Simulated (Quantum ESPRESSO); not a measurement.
**Carriers in CO2 (invented, CdI2 type)**

Aim: where do the bands of CO2 (invented, CdI2 type) have their extrema, how heavy are electrons and holes, and what Seebeck coefficient follows?

Main program and level: Quantum ESPRESSO 7.5; DFT PBEsol, scalar-relativistic, plane waves, GBRV ultrasoft pseudopotentials.

## (1) The starting structure

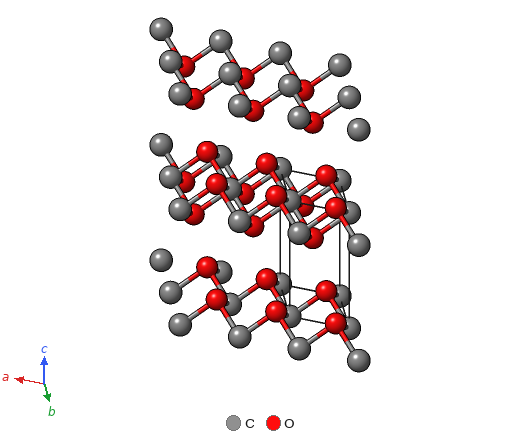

Start, viewed from a free direction; carbon grey, oxygen red. 3×2×2 cells are drawn. Bonds to atoms that aren't drawn are left out. Some periodic images of atoms are drawn too.

## (2) A first look on a coarse mesh

A coarse mesh with broad smearing shows cheaply whether there is a gap and how far the cell is from rest. The later settings follow from it.

probe.in

```
&CONTROL
  calculation = 'scf'
  prefix      = 'x'
  outdir      = './tmp'
  pseudo_dir  = './pseudo'
  tprnfor     = .true.
  tstress     = .true.
  verbosity   = 'high'
/
&SYSTEM
  ibrav       = 0
  nat         = 3
  ntyp        = 2
  ecutwfc     = 45.0
  ecutrho     = 270.0
  occupations = 'smearing'
  smearing    = 'gaussian'
  degauss     = 0.01
/
&ELECTRONS
  conv_thr         = 1.0d-07
  mixing_beta      = 0.7
  electron_maxstep = 100
/
ATOMIC_SPECIES
 C      12.0110  C.upf
 O      15.9990  O.upf
CELL_PARAMETERS angstrom
     2.262739861    0.000000000    0.000000000
    -1.131369930    1.959590201    0.000000000
     0.000000000    0.000000000    4.747520000
ATOMIC_POSITIONS crystal
 C      0.000000000   0.000000000   0.000000000
 O      0.333333333   0.666666667   0.194577000
 O      0.666666667   0.333333333   0.805423000
K_POINTS automatic
 9 9 4 0 0 0
```

Run with:

```console
> OMP_NUM_THREADS=1 mpirun -n 4 pw.x -nk 4 -in probe.in > probe.out
```

Log:

```text
[banners, grids, parts of the stress and lines that vanish by symmetry left out]
Program PWSCF v.7.5
     Message from routine setup:
     using ibrav=0 with symmetry is DISCOURAGED, use correct ibrav instead

     bravais-lattice index     =            0
     lattice parameter (alat)  =       4.2760  a.u.
     unit-cell volume          =     142.0572 (a.u.)^3
     number of atoms/cell      =            3
     number of atomic types    =            2
     number of electrons       =        16.00
     number of Kohn-Sham states=           12
     kinetic-energy cutoff     =      45.0000  Ry
     charge density cutoff     =     270.0000  Ry
     scf convergence threshold =      1.0E-07
     mixing beta               =       0.7000
     number of iterations used =            8  plain     mixing
     Exchange-correlation= SLA  PW   PSX  PSC
                           (   1   4  10   8   0   0   0)

     celldm(1)=   4.275959  celldm(2)=   0.000000  celldm(3)=   0.000000
     celldm(4)=   0.000000  celldm(5)=   0.000000  celldm(6)=   0.000000

     crystal axes: (cart. coord. in units of alat)
               a(1) = (   1.000000   0.000000   0.000000 )
               a(2) = (  -0.500000   0.866025   0.000000 )
               a(3) = (   0.000000   0.000000   2.098129 )

     reciprocal axes: (cart. coord. in units 2 pi/alat)
               b(1) = (  1.000000  0.577350 -0.000000 )
               b(2) = (  0.000000  1.154701  0.000000 )
               b(3) = (  0.000000 -0.000000  0.476615 )

     PseudoPot. # 1 for C  read from file:
     ./pseudo/C.upf
     Pseudo is Ultrasoft + core correction, Zval =  4.0

     PseudoPot. # 2 for O  read from file:
     ./pseudo/O.upf
     Pseudo is Ultrasoft + core correction, Zval =  6.0

     atomic species   valence    mass     pseudopotential
     C                 4.00    12.01100     C ( 1.00)
     O                 6.00    15.99900     O ( 1.00)

     12 Sym. Ops., with inversion, found

                                    s                        frac. trans.

      isym =  1     identity

 cryst.   s( 1) = (     1          0          0      )
                  (     0          1          0      )
                  (     0          0          1      )

 cart.    s( 1) = (  1.0000000 -0.0000000  0.0000000 )
                  (  0.0000000  1.0000000  0.0000000 )
                  (  0.0000000  0.0000000  1.0000000 )

      isym =  2     180 deg rotation - cart. axis [1,0,0]

 cryst.   s( 2) = (     1          0          0      )
                  (    -1         -1          0      )
                  (     0          0         -1      )

 cart.    s( 2) = (  1.0000000 -0.0000000  0.0000000 )
                  (  0.0000000 -1.0000000  0.0000000 )
                  (  0.0000000  0.0000000 -1.0000000 )

      isym =  3     120 deg rotation - cryst. axis [0,0,1]

[...]
(    -1         -1          0      )
                  (     0          0          1      )

[...]
(  0.8660254 -0.5000000  0.0000000 )
                  (  0.0000000  0.0000000  1.0000000 )

      isym =  4     120 deg rotation - cryst. axis [0,0,-1]

[...]
(     1          0          0      )
                  (     0          0          1      )

[...]
( -0.8660254 -0.5000000  0.0000000 )
                  (  0.0000000  0.0000000  1.0000000 )

      isym =  5     180 deg rotation - cryst. axis [0,1,0]

[...]
(     0          1          0      )
                  (     0          0         -1      )

[...]
( -0.8660254  0.5000000  0.0000000 )
                  (  0.0000000  0.0000000 -1.0000000 )

      isym =  6     180 deg rotation - cryst. axis [1,1,0]

[...]
(     1          0          0      )
                  (     0          0         -1      )

[...]
(  0.8660254  0.5000000  0.0000000 )
                  (  0.0000000  0.0000000 -1.0000000 )

      isym =  7     inversion

[...]
(     0         -1          0      )
                  (     0          0         -1      )

[...]
(  0.0000000 -1.0000000  0.0000000 )
                  (  0.0000000  0.0000000 -1.0000000 )

      isym =  8     inv. 180 deg rotation - cart. axis [1,0,0]

 cryst.   s( 8) = (    -1          0          0      )
                  (     1          1          0      )
                  (     0          0          1      )

 cart.    s( 8) = ( -1.0000000  0.0000000  0.0000000 )
                  (  0.0000000  1.0000000  0.0000000 )
                  (  0.0000000  0.0000000  1.0000000 )

      isym =  9     inv. 120 deg rotation - cryst. axis [0,0,1]

 cryst.   s( 9) = (     0         -1          0      )
                  (     1          1          0      )
                  (     0          0         -1      )

 cart.    s( 9) = (  0.5000000  0.8660254  0.0000000 )
                  ( -0.8660254  0.5000000  0.0000000 )
                  (  0.0000000  0.0000000 -1.0000000 )

      isym = 10     inv. 120 deg rotation - cryst. axis [0,0,-1]

 cryst.   s(10) = (     1          1          0      )
                  (    -1          0          0      )
                  (     0          0         -1      )

 cart.    s(10) = (  0.5000000 -0.8660254  0.0000000 )
                  (  0.8660254  0.5000000  0.0000000 )
                  (  0.0000000  0.0000000 -1.0000000 )

      isym = 11     inv. 180 deg rotation - cryst. axis [0,1,0]

 cryst.   s(11) = (     1          1          0      )
                  (     0         -1          0      )
                  (     0          0          1      )

 cart.    s(11) = (  0.5000000  0.8660254  0.0000000 )
                  (  0.8660254 -0.5000000  0.0000000 )
                  (  0.0000000  0.0000000  1.0000000 )

      isym = 12     inv. 180 deg rotation - cryst. axis [1,1,0]

 cryst.   s(12) = (     0         -1          0      )
                  (    -1          0          0      )
                  (     0          0          1      )

 cart.    s(12) = (  0.5000000 -0.8660254  0.0000000 )
                  ( -0.8660254 -0.5000000  0.0000000 )
                  (  0.0000000  0.0000000  1.0000000 )

   Cartesian axes

     site n.     atom                  positions (alat units)
         1        C      tau(   1) = (   0.0000000   0.0000000   0.0000000  )
         2        O      tau(   2) = (  -0.0000000   0.5773503   0.4082476  )
         3        O      tau(   3) = (   0.5000000   0.2886751   1.6898813  )

   Crystallographic axes

     site n.     atom                  positions (cryst. coord.)
         1        C      tau(   1) = (  0.0000000  0.0000000  0.0000000  )
         2        O      tau(   2) = (  0.3333333  0.6666667  0.1945770  )
         3        O      tau(   3) = (  0.6666667  0.3333333  0.8054230  )

     number of k points=    43  Gaussian smearing, width (Ry)=  0.0100
                       cart. coord. in units 2pi/alat
        k(    1) = (   0.0000000   0.0000000   0.0000000), wk =   0.0061728
        k(    2) = (   0.0000000   0.0000000   0.1191538), wk =   0.0123457
        k(    3) = (   0.0000000   0.0000000  -0.2383076), wk =   0.0061728
        [... further k-points left out ...]

                       cryst. coord.
        k(    1) = (   0.0000000   0.0000000   0.0000000), wk =   0.0061728
        k(    2) = (   0.0000000   0.0000000   0.2500000), wk =   0.0123457
        k(    3) = (   0.0000000   0.0000000  -0.5000000), wk =   0.0061728
        [... further k-points left out ...]

     Dense  grid:    10691 G-vectors     FFT dimensions: (  24,  24,  48)

     Smooth grid:     5733 G-vectors     FFT dimensions: (  20,  20,  40)

     Dynamical RAM for                 wfc:       0.13 MB

     Dynamical RAM for     wfc (w. buffer):       1.59 MB

     Dynamical RAM for           str. fact:       0.33 MB

     Dynamical RAM for           local pot:       0.00 MB

     Dynamical RAM for          nlocal pot:       0.38 MB

     Dynamical RAM for                qrad:       1.88 MB

     Dynamical RAM for          rho,v,vnew:       1.12 MB

     Dynamical RAM for               rhoin:       0.37 MB

     Dynamical RAM for            rho*nmix:       2.61 MB

     Dynamical RAM for           G-vectors:       0.66 MB

     Dynamical RAM for          h,s,v(r/c):       0.03 MB

     Dynamical RAM for          <psi|beta>:       0.01 MB

     Dynamical RAM for                 psi:       0.27 MB

     Dynamical RAM for                hpsi:       0.27 MB

     Dynamical RAM for                spsi:       0.27 MB

     Dynamical RAM for      wfcinit/wfcrot:       0.27 MB

     Dynamical RAM for           addusdens:       4.53 MB

     Dynamical RAM for          addusforce:       4.57 MB

     Dynamical RAM for         addusstress:       4.99 MB

     Check: negative core charge=   -0.000004

     Initial potential from superposition of free atoms

     starting charge      16.0000, renormalised to      16.0000
     Starting wfcs are   12 randomized atomic wfcs

     per-process dynamical memory:    13.5 Mb

     Self-consistent Calculation

     iteration #  1     ecut=    45.00 Ry     beta= 0.70
     Davidson diagonalization with overlap

---- Real-time Memory Report at c_bands before calling an iterative solver
            44 MiB given to the printing process from OS
            13 MiB allocation reported by mallinfo(arena+hblkhd)
------------------
     ethr =  1.00E-02,  avg # of iterations =  2.0

     total energy              =     -75.40039637 Ry
     estimated scf accuracy    <       0.33175252 Ry

     iteration #  2     ecut=    45.00 Ry     beta= 0.70
     Davidson diagonalization with overlap

---- Real-time Memory Report at c_bands before calling an iterative solver
            49 MiB given to the printing process from OS
            18 MiB allocation reported by mallinfo(arena+hblkhd)
------------------
     ethr =  2.07E-03,  avg # of iterations =  2.0

     total energy              =     -75.43713397 Ry
     estimated scf accuracy    <       0.69429398 Ry

[...]
total energy              =     -75.56347475 Ry
[...]
total energy              =     -75.56426918 Ry
[...]
total energy              =     -75.56427745 Ry
[...]
iteration #  6     ecut=    45.00 Ry     beta= 0.70
     Davidson diagonalization with overlap

---- Real-time Memory Report at c_bands before calling an iterative solver
            50 MiB given to the printing process from OS
            19 MiB allocation reported by mallinfo(arena+hblkhd)
------------------
     ethr =  7.76E-09,  avg # of iterations =  2.1

     total energy              =     -75.56427781 Ry
     estimated scf accuracy    <       0.00000010 Ry

     iteration #  7     ecut=    45.00 Ry     beta= 0.70
     Davidson diagonalization with overlap

---- Real-time Memory Report at c_bands before calling an iterative solver
            51 MiB given to the printing process from OS
            19 MiB allocation reported by mallinfo(arena+hblkhd)
------------------
     ethr =  6.38E-10,  avg # of iterations =  2.0

     End of self-consistent calculation

          k = 0.0000 0.0000 0.0000 (   733 PWs)   bands (ev):

   -18.5377 -13.2317  -1.3079   5.3114   5.7524   5.7524   6.9014   6.9014
    14.0796  14.3852  14.3852  14.4712

     occupation numbers
     1.0000   1.0000   1.0000   1.0000   1.0000   1.0000   1.0000   1.0000
     0.0000   0.0000   0.0000   0.0000

          k = 0.0000 0.0000 0.1192 (   727 PWs)   bands (ev):

[...]
occupation numbers
[...]
k = 0.0000 0.0000-0.2383 (   728 PWs)   bands (ev):

[...]
k = 0.0000 0.1283-0.2383 (   722 PWs)   bands (ev):

[...]
k = 0.3333 0.5774 0.0000 (   720 PWs)   bands (ev):

[...]
k = 0.3333 0.5774 0.1192 (   720 PWs)   bands (ev):

[...]
k = 0.0000 0.3849-0.1192 (   723 PWs)   bands (ev):

[...]
k = 0.0000 0.5132-0.1192 (   717 PWs)   bands (ev):

[...]
k =-0.1111 0.3208-0.1192 (   729 PWs)   bands (ev):

[...]
k =-0.1111 0.4491-0.1192 (   720 PWs)   bands (ev):

[...]
occupation numbers
[...]
k =-0.2222 0.5132-0.1192 (   718 PWs)   bands (ev):

   -12.7590 -10.7743  -4.7313  -2.1152  -0.2228   1.4478   4.9714   6.1230
    13.4031  16.2596  17.4612  17.5330

     occupation numbers
     1.0000   1.0000   1.0000   1.0000   1.0000   1.0000   1.0000   1.0000
     0.0000   0.0000   0.0000   0.0000

     the Fermi energy is     9.5200 ev

!    total energy              =     -75.56427781 Ry
     estimated scf accuracy    <       0.00000005 Ry
     smearing contrib. (-TS)   =      -0.00000000 Ry
     internal energy E=F+TS    =     -75.56427781 Ry

     The total energy is F=E-TS. E is the sum of the following terms:
     one-electron contribution =     -30.86949765 Ry
     hartree contribution      =      25.82508891 Ry
     xc contribution           =     -17.94466805 Ry
     ewald contribution        =     -52.57520103 Ry

     convergence has been achieved in   7 iterations

     Forces acting on atoms (cartesian axes, Ry/au):

     atom    1 type  1   force =     0.00000000    0.00000000    0.00000000
     atom    2 type  2   force =     0.00000000   -0.00000000   -0.07268717
     atom    3 type  2   force =    -0.00000000   -0.00000000    0.07268717
     [... parts of the forces left out ...]

     Total force =     0.102795     Total SCF correction =     0.001285

     Computing stress (Cartesian axis) and pressure

          total   stress  (Ry/bohr**3)                   (kbar)     P=      143.72
   0.00229807  -0.00000000  -0.00000000          338.06       -0.00       -0.00
  -0.00000000   0.00229807  -0.00000000           -0.00      338.06       -0.00
   0.00000000   0.00000000  -0.00166508            0.00        0.00     -244.94

     Writing all to output data dir ./tmp/x.save/ :
     XML data file, charge density, pseudopotentials, collected wavefunctions

   JOB DONE.
```

It took 1.8 s on 4 MPI ranks of Arm Neoverse V1, shared host; peak memory 0.08 GiB.

A gap read on the k-mesh alone can miss the band edges.

Numbers from this step:

```yaml
free_energy: -1028.1044 eV
energy_per_atom: -342.7015 eV
volume_per_atom: 7.017 Å³
pressure: 14.37 GPa
gap_on_the_ground_state_mesh: 4.611 eV
```

Force by atom:

```csv
atom,x (eV/Å),y (eV/Å),z (eV/Å),size
C1,0.00,0.00,0.00,0.00
O2,0.00,0.00,-1.87,1.87
O3,0.00,0.00,1.87,1.87
```

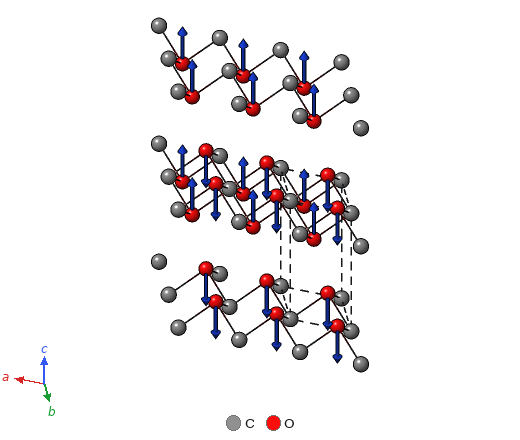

Force as arrows, the longest 1.87 eV/Å. Bonds to atoms that aren't drawn are left out. 3×2×2 cells are drawn. Some periodic images of atoms are drawn too.

The cell starts compressed (14.4 GPa), and the mesh shows a gap of 4.61 eV.

(Part 1 of 5 ends here.)

[Launcher and loader lines and one remark on files are left out of these logs.]

[Logs are printed without paths, hosts, clocks, repeated set-up lines and the standing remarks that a program may print on its own settings, such as how far it seeks lower states.]

[Hosts, paths, dates, database ids (printed as entryN), source tags and the programs' standing remarks are cut or masked in the printed files.]
